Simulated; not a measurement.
# Neighbours in AlN, shell by shell

AlN (space group Fm3̄m, No. 225), a = 4.036 Å. The picture shows the structure after relaxing cell and atoms with r²SCAN.

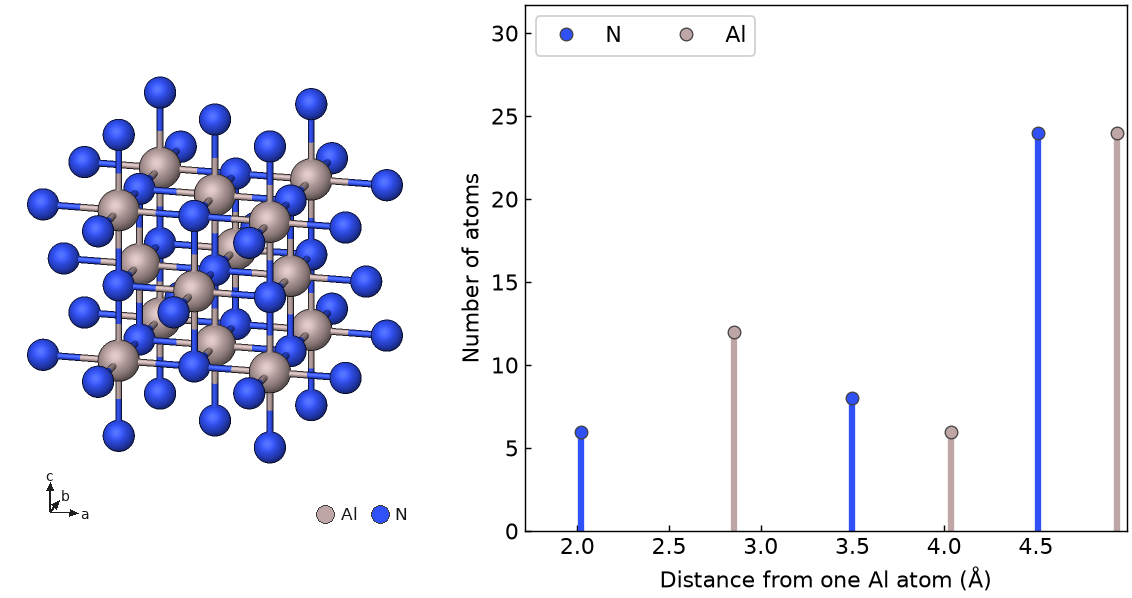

Counting outward from one Al, the atoms come in shells: 6 N at 2.02 Å, 12 Al at 2.85 Å, 8 N at 3.50 Å and 6 Al at 4.04 Å. A pair distribution function has its peaks at these distances, each broadened by the atoms' motion. The nearest other Al atoms lie 2.85 Å away, 1.41 times as far as the first shell.

| distance (Å) | element | atoms |
| --- | --- | --- |
| 2.018 | N | 6 |
| 2.854 | Al | 12 |
| 3.496 | N | 8 |
| 4.036 | Al | 6 |
| 4.513 | N | 24 |
| 4.944 | Al | 24 |

The structure was constructed for the calculation and doesn't come from an experiment.

Run time: 3.5 s on 4 threads of Intel Xeon at 2.50GHz (Skylake/Cascade Lake), shared host (cell relaxation, r2SCAN, AlN, 2 atoms, k-mesh 8×8×8, cutoff 600 eV).
